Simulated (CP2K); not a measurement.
# CH5Al2N (SMILES [AlH2][CH]1[NH][AlH]1): PM6

What is the vertical singlet–triplet gap of CH5Al2N at PM6? 

The results are computed with CP2K 2026.2.

2 further runs of the same task are left out: 2 set aside as unsound or not needed.

## (1) The system as given

CH5Al2N: 9 atoms, total charge 0, spin state singlet. SMILES: `[AlH2][CH]1[NH][AlH]1`. The shape comes from a force field and isn't a relaxed structure.

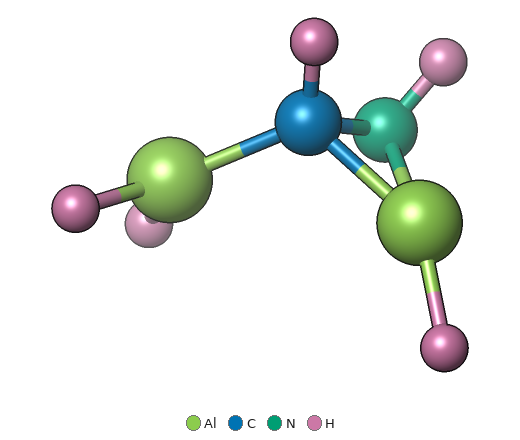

The structure, seen from a chosen angle (aluminium green, carbon blue, nitrogen teal, hydrogen pink).

## (2) The energy at PM6

molecule.pdb reads:

```
HETATM    1 Al   MOL A   1      -0.881   1.367   0.147  1.00  0.00          AL
HETATM    2 C    MOL A   1       0.635   0.184   0.117  1.00  0.00           C
HETATM    3 N    MOL A   1       0.670  -0.556  -1.163  1.00  0.00           N
HETATM    4 Al   MOL A   1       0.290  -1.648   0.363  1.00  0.00          AL
HETATM    5 H    MOL A   1      -1.876   1.489  -1.164  1.00  0.00           H
HETATM    6 H    MOL A   1      -1.408   2.076   1.513  1.00  0.00           H
HETATM    7 H    MOL A   1       1.663   0.548   0.457  1.00  0.00           H
HETATM    8 H    MOL A   1       1.739  -0.778  -1.360  1.00  0.00           H
HETATM    9 H    MOL A   1      -0.744  -2.728   1.073  1.00  0.00           H
END
```

molecule.inp reads:

```
&GLOBAL
   PROJECT_NAME molecule
   RUN_TYPE ENERGY
   PRINT_LEVEL MEDIUM
&END
&FORCE_EVAL
   METHOD QUICKSTEP
   &DFT
      &QS
         METHOD PM6
         EPS_DEFAULT 1.0E-10
         &SE
            &COULOMB
               CUTOFF [angstrom] 50
               RC_RANGE [angstrom] 0
            &END
            &EXCHANGE
               CUTOFF [angstrom] 50
               RC_RANGE [angstrom] 0
            &END
         &END
      &END
      # isolated system
      &POISSON
         PERIODIC NONE
         POISSON_SOLVER ANALYTIC
      &END
      # SCF settings
      &SCF
         SCF_GUESS ATOMIC
         EPS_SCF 1.0E-07
         MAX_SCF 80
         ADDED_MOS 8
         &DIAGONALIZATION
            ALGORITHM STANDARD
         &END
         &MIXING
            METHOD DIRECT_P_MIXING
            ALPHA 0.4
         &END
      &END
      # extra output
      &PRINT
         &MOMENTS
            PERIODIC F
            REFERENCE COM
            MAX_MOMENT 1
         &END
         &MO ON
            ENERGIES T
            OCCUPATION_NUMBERS T
            NDIGITS 6
            &EACH
               QS_SCF 0
            &END
            ADD_LAST NUMERIC
         &END
         &HIRSHFELD OFF
         &END
      &END
   &END
   # atoms, cell and kinds
   &SUBSYS
      &CELL
         ABC 19.6 20.8 18.9
         PERIODIC NONE
      &END
      &TOPOLOGY
         COORD_FILE_NAME molecule.pdb
         COORD_FILE_FORMAT PDB
         CONN_FILE_FORMAT OFF
         &CENTER_COORDINATES
         &END
      &END
   &END
&END
```

The run is started by

```console
$ OMP_NUM_THREADS=1 cp2k.psmp -i molecule.inp -o molecule.out
```

The log of the run:

```text
CP2K| version string:                                       CP2K version 2026.2
 CP2K| Input file name                                              molecule.inp

 GLOBAL| Basis set file name                                           BASIS_SET
 GLOBAL| Potential file name                                           POTENTIAL
 GLOBAL| Coordinate file name                                       molecule.pdb
 GLOBAL| Method name                                                        CP2K
 GLOBAL| Project name                                                   molecule
 GLOBAL| Run type                                                         ENERGY
 GLOBAL| FFT library                                                       FFTW3
 GLOBAL| Diagonalization library                                       ScaLAPACK
 GLOBAL| Global print level                                               MEDIUM
 GLOBAL| Total number of message passing processes                             1
 GLOBAL| Number of threads for this process                                    1
 GLOBAL| CPU model name                                                  UNKNOWN

 CELL| Volume [angstrom^3]:                                          7705.152000
 CELL| Vector a [angstrom]:      19.600     0.000     0.000   |a| =    19.600000
 CELL| Vector b [angstrom]:       0.000    20.800     0.000   |b| =    20.800000
 CELL| Vector c [angstrom]:       0.000     0.000    18.900   |c| =    18.900000
 CELL| Angle (b,c), alpha [degree]:                                    90.000000
 CELL| Angle (a,c), beta  [degree]:                                    90.000000
 CELL| Angle (a,b), gamma [degree]:                                    90.000000
 CELL| Numerically orthorhombic:                                             YES
 CELL| Periodicity                                                          NONE

                                   2008 - 2015

 SEMIEMPIRICAL|                             Coulomb Integral cutoff/taper values
 SEMIEMPIRICAL| Cutoff [a.u.]                                             94.486
 SEMIEMPIRICAL| Taper  [a.u.]                                             94.486
 SEMIEMPIRICAL| Range  [a.u.]                                              0.000

 SEMIEMPIRICAL|                            Exchange Integral cutoff/taper values
 SEMIEMPIRICAL| Cutoff [a.u.]                                             94.486
 SEMIEMPIRICAL| Taper  [a.u.]                                             94.486
 SEMIEMPIRICAL| Range  [a.u.]                                              0.000

 ATOMIC KIND INFORMATION

  1. Atomic kind: AL                                    Number of atoms:       2

     Orbital Basis Set                                          Aluminium_STO-6G

       Number of orbital shell sets:                                           3
       Number of orbital shells:                                               3
       Number of primitive Cartesian functions:                               18
       Number of Cartesian basis functions:                                   10
       Number of spherical basis functions:                                    9
       Norm type:                                                              2

     AE Potential information for                                      Aluminium
       Gaussian exponent of the core charge distribution:               1.436369
       Electronic configuration (s p d ...):                       2   1   0   0

  2. Atomic kind: C                                     Number of atoms:       1

     Orbital Basis Set                                             Carbon_STO-6G

       Number of orbital shell sets:                                           2
       Number of orbital shells:                                               2
       Number of primitive Cartesian functions:                               12
       Number of Cartesian basis functions:                                    4
       Number of spherical basis functions:                                    4
       Norm type:                                                              2

     AE Potential information for                                         Carbon
       Gaussian exponent of the core charge distribution:               3.373250
       Electronic configuration (s p d ...):                       2   2   0   0

  3. Atomic kind: N                                     Number of atoms:       1

     Orbital Basis Set                                           Nitrogen_STO-6G

       Number of orbital shell sets:                                           2
       Number of orbital shells:                                               2
       Number of primitive Cartesian functions:                               12
       Number of Cartesian basis functions:                                    4
       Number of spherical basis functions:                                    4
       Norm type:                                                              2

     AE Potential information for                                       Nitrogen
       Gaussian exponent of the core charge distribution:               3.555556
       Electronic configuration (s p d ...):                       2   3   0   0

  4. Atomic kind: H                                     Number of atoms:       5

     Orbital Basis Set                                           Hydrogen_STO-6G

       Number of orbital shell sets:                                           1
       Number of orbital shells:                                               1
       Number of primitive Cartesian functions:                                6
       Number of Cartesian basis functions:                                    1
       Number of spherical basis functions:                                    1
       Norm type:                                                              2

     AE Potential information for                                       Hydrogen
       Gaussian exponent of the core charge distribution:              12.500000
       Electronic configuration (s p d ...):                       1   0   0   0

 MOLECULE KIND INFORMATION

 All atoms are their own molecule, skipping detailed information

 TOTAL NUMBERS AND MAXIMUM NUMBERS

  Total number of            - Atomic kinds:                                   4
                             - Atoms:                                          9
                             - Shell sets:                                    15
                             - Shells:                                        15
                             - Primitive Cartesian functions:                 90
                             - Cartesian basis functions:                     33
                             - Spherical basis functions:                     31

  Maximum angular momentum of the orbital basis functions:                     2

 MODULE QUICKSTEP: ATOMIC COORDINATES IN ANGSTROM

   Atom Kind Element         X             Y             Z       Z(eff)     Mass
      1    1 AL   13      8.987500     12.093000      9.520500   3.0000  26.9815
      2    2 C     6     10.503500     10.910000      9.490500   4.0000  12.0107
      3    3 N     7     10.538500     10.170000      8.210500   5.0000  14.0067
      4    1 AL   13     10.158500      9.078000      9.736500   3.0000  26.9815
      5    4 H     1      7.992500     12.215000      8.209500   1.0000   1.0079
      6    4 H     1      8.460500     12.802000     10.886500   1.0000   1.0079
      7    4 H     1     11.531500     11.274000      9.830500   1.0000   1.0079
      8    4 H     1     11.607500      9.948000      8.013500   1.0000   1.0079
      9    4 H     1      9.124500      7.998000     10.446500   1.0000   1.0079

 SCF PARAMETERS         Density guess:                                    ATOMIC
                        --------------------------------------------------------
                        max_scf:                                              80
                        max_scf_history:                                       0
                        max_diis:                                              4
                        --------------------------------------------------------
                        eps_scf:                                        1.00E-07
                        eps_scf_history:                                0.00E+00
                        eps_diis:                                       1.00E-01
                        eps_eigval:                                     1.00E-05
                        --------------------------------------------------------
                        level_shift [a.u.]:                             0.000000
                        added MOs                                         8    0
                        --------------------------------------------------------
                        Mixing method:                           DIRECT_P_MIXING
                        --------------------------------------------------------
                        No outer SCF

 PW_GRID| Information for grid number                                          1
 PW_GRID| Cutoff [a.u.]                                                      1.0
 PW_GRID| spherical cutoff:                                                   NO
 PW_GRID|   Bounds   1             -9       8                Points:          18
 PW_GRID|   Bounds   2             -9       8                Points:          18
 PW_GRID|   Bounds   3             -9       8                Points:          18
 PW_GRID| Volume element (a.u.^3)   8.916         Volume (a.u.^3)     51996.9437
 PW_GRID| Grid span                                                    FULLSPACE

 POISSON| Solver                                                        ANALYTIC
 POISSON| Periodicity                                                       NONE

 Extrapolation method: initial_guess

 Number of electrons:                                                         20
 Number of occupied orbitals:                                                 10
 Number of molecular orbitals:                                                18

 Number of orbital functions:                                                 31
 Number of independent orbital functions:                                     31

 SCF WAVEFUNCTION OPTIMIZATION

  Step     Update method      Time    Convergence         Total energy    Change
  ------------------------------------------------------------------------------
     1 P_Mix/Diag. 0.40E+00    0.0     0.85660631       -11.6164845061 -1.16E+01
     2 P_Mix/Diag. 0.40E+00    0.0     0.52730476       -13.4437914806 -1.83E+00
     3 P_Mix/Diag. 0.40E+00    0.0     0.32077721       -14.7712261205 -1.33E+00
     4 P_Mix/Diag. 0.40E+00    0.0     0.19433851       -15.6545683861 -8.83E-01
     5 P_Mix/Diag. 0.40E+00    0.0     0.11748686       -16.2170017249 -5.62E-01
     6 P_Mix/Diag. 0.40E+00    0.0     0.07091354       -16.5665774629 -3.50E-01
     7 DIIS/Diag.  0.39E-02    0.0     0.04254987       -16.7808803765 -2.14E-01
     8 DIIS/Diag.  0.45E-03    0.0     0.00109330       -17.1095773448 -3.29E-01
     9 DIIS/Diag.  0.73E-03    0.0     0.00151484       -17.1095714042  5.94E-06
    10 DIIS/Diag.  0.12E-02    0.0     0.00316011       -17.1095544830  1.69E-05
    11 DIIS/Diag.  0.31E-03    0.0     0.00140734       -17.1095831665 -2.87E-05
    12 DIIS/Diag.  0.11E-03    0.0     0.00084904       -17.1095865440 -3.38E-06
    13 DIIS/Diag.  0.38E-04    0.0     0.00025955       -17.1095872681 -7.24E-07
    14 DIIS/Diag.  0.16E-04    0.0     0.00010571       -17.1095873405 -7.25E-08
    15 DIIS/Diag.  0.53E-05    0.0     0.00002368       -17.1095873514 -1.09E-08
    16 DIIS/Diag.  0.85E-06    0.0     0.00000180       -17.1095873521 -7.26E-10
    17 DIIS/Diag.  0.39E-06    0.0     0.00000197       -17.1095873522 -1.89E-11
    18 DIIS/Diag.  0.13E-06    0.0     0.00000030       -17.1095873522 -6.80E-12
    19 DIIS/Diag.  0.72E-07    0.0     0.00000021       -17.1095873522 -4.05E-13
    20 DIIS/Diag.  0.43E-07    0.0     0.00000010       -17.1095873522 -1.24E-13
    21 DIIS/Diag.  0.27E-07    0.0     0.00000010       -17.1095873522 -5.33E-14
    22 DIIS/Diag.  0.33E-07    0.0     0.00000008       -17.1095873522  1.07E-14

  *** SCF run converged in    22 steps ***

  Core-core repulsion energy [eV]:                            949.98036679358995
  Core Hamiltonian energy [eV]:                              -749.50837356925115
  Two-electron integral energy [eV]:                        -1332.09508458317055
  Electronic energy [eV]:                                   -1415.55591586083642

  Total energy [eV]:                                         -465.57554906724647

  Atomic reference energy [eV]:                               473.01330572328135
  Heat of formation [kcal/mol]:                               171.51875671791723

 MO| EIGENVALUES AND OCCUPATION NUMBERS
 MO|
 MO|  Index      Eigenvalue [a.u.]        Eigenvalue [eV]             Occupation
 MO|      1              -1.067104             -29.037384               2.000000
 MO|      2              -0.736285             -20.035323               2.000000
 MO|      3              -0.581818             -15.832070               2.000000
 MO|      4              -0.529425             -14.406393               2.000000
 MO|      5              -0.492902             -13.412553               2.000000
 MO|      6              -0.446552             -12.151300               2.000000
 MO|      7              -0.408132             -11.105824               2.000000
 MO|      8              -0.380013             -10.340687               2.000000
 MO|      9              -0.359589              -9.784907               2.000000
 MO|     10              -0.282109              -7.676583               2.000000
 MO|     11               0.000654               0.017804               0.000000
 MO|     12               0.056557               1.539003               0.000000
 MO|     13               0.097661               2.657494               0.000000
 MO|     14               0.120277               3.272899               0.000000
 MO|     15               0.151808               4.130917               0.000000
 MO|     16               0.172107               4.683274               0.000000
 MO|     17               0.215763               5.871208               0.000000
 MO|     18               0.223138               6.071887               0.000000
 MO| Sum:                                                              20.000000
 MO| E(Fermi):           -0.282109 a.u.         -7.676583 eV
 MO| Band gap:            0.282764 a.u.          7.694388 eV

 POPULATION ANALYSIS

  # Atom   Element   Kind        Atomic population                    Net charge
       1      AL        1                 2.626502                      0.373498
       4      AL        1                 2.485333                      0.514667
       2      C         2                 4.493843                     -0.493843
       3      N         3                 5.503207                     -0.503207
       5      H         4                 1.086158                     -0.086158
       6      H         4                 1.108936                     -0.108936
       7      H         4                 0.862436                      0.137564
       8      H         4                 0.820050                      0.179950
       9      H         4                 1.013535                     -0.013535
 # Total charge                          20.000000                      0.000000

 SE_DIPOLE| Dipole type                                             non-periodic
 SE_DIPOLE| Moment [a.u.]          -0.88691019       1.11159472      -1.07659270
 SE_DIPOLE| Moment [Debye]         -2.25430063       2.82539169      -2.73642545
 SE_DIPOLE| Derivative [a.u.]       0.00000000       0.00000000       0.00000000

 ENERGY| Total FORCE_EVAL ( QS ) energy [hartree]            -17.109587352172497

 MEMORY| Estimated peak process memory [MiB]                                 139

 -------------------------------------------------------------------------------
 ----                             MULTIGRID INFO                            ----
 -------------------------------------------------------------------------------
 total grid count     :          2352              cutoff [a.u.]            1.00

 -------------------------------------------------------------------------------
 -                                                                             -
 -                                T I M I N G                                  -
 -                                                                             -
 -------------------------------------------------------------------------------
 SUBROUTINE                       CALLS  ASD         SELF TIME        TOTAL TIME
                                MAXIMUM       AVERAGE  MAXIMUM  AVERAGE  MAXIMUM
 CP2K                                 1  1.0    0.004    0.004    0.067    0.067
 qs_energies                          1  2.0    0.000    0.000    0.053    0.053
 scf_env_do_scf                       1  3.0    0.000    0.000    0.050    0.050
 scf_env_do_scf_inner_loop           22  4.0    0.001    0.001    0.050    0.050
 qs_scf_new_mos                      22  5.0    0.000    0.000    0.032    0.032
 calculate_dm_sparse                 22  6.0    0.000    0.000    0.018    0.018
 cp_dbcsr_plus_fm_fm_t               22  7.0    0.000    0.000    0.018    0.018
 qs_ks_update_qs_env                 22  5.0    0.000    0.000    0.014    0.014
 dbcsr_multiply_generic              22  8.0    0.001    0.001    0.014    0.014
 rebuild_ks_matrix                   22  6.0    0.000    0.000    0.013    0.013
 build_se_fock_matrix                22  7.0    0.000    0.000    0.013    0.013
 build_fock_matrix_coulomb           22  8.0    0.003    0.003    0.008    0.008
 make_m2s                            44  9.0    0.000    0.000    0.007    0.007
 qs_init_subsys                       1  2.0    0.001    0.001    0.006    0.006
 eigensolver_simple                  22  6.0    0.001    0.001    0.005    0.005
 -------------------------------------------------------------------------------

 -------------------------------------------------------------------------------
```

Run time: 0.48 s. Hardware: 1 thread of Arm Neoverse N1, shared host; peak memory 0.14 GiB.

(Continued in part 2 of 2.)
